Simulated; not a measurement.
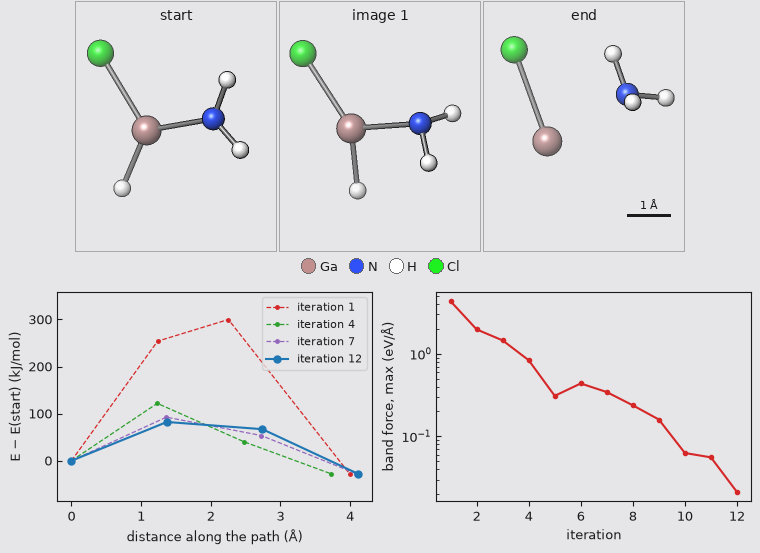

A search for the minimum-energy path of GaNH₃Cl by the nudged elastic band. Images are numbered from 0 (start) to 3 (end). The plot follows the band through its iterations. Style: ball-and-stick. Shown at a tilt.

The calculation used RKS PBE-D4/def2-TZVP. Settings: 2 movable images; no climbing image; force threshold 0.05 eV/Å; iteration limit 60; starting path through a guess of the saddle point.

**Did the band converge, and can the barrier be trusted?**

The run is converged, with reservations. The band converged in 12 iterations. The largest component of the band force went from 4.3 to 0.021 eV/Å. No image climbed, so unless symmetry puts the highest image on the saddle point, the true maximum along this path can be higher. So few images resolve the path coarsely. The first iteration put the highest image at 299.9 kJ/mol. Forward barrier 82.3 kJ/mol, backward barrier 109.9 kJ/mol, with image 1 at the top; the reaction energy is −27.6 kJ/mol.

The run took 42 s on 4 threads of Intel(R) Xeon(R) Platinum 8175M CPU @ 2.50GHz (Skylake/Cascade Lake), on a shared host, peak memory 0.25 GiB.
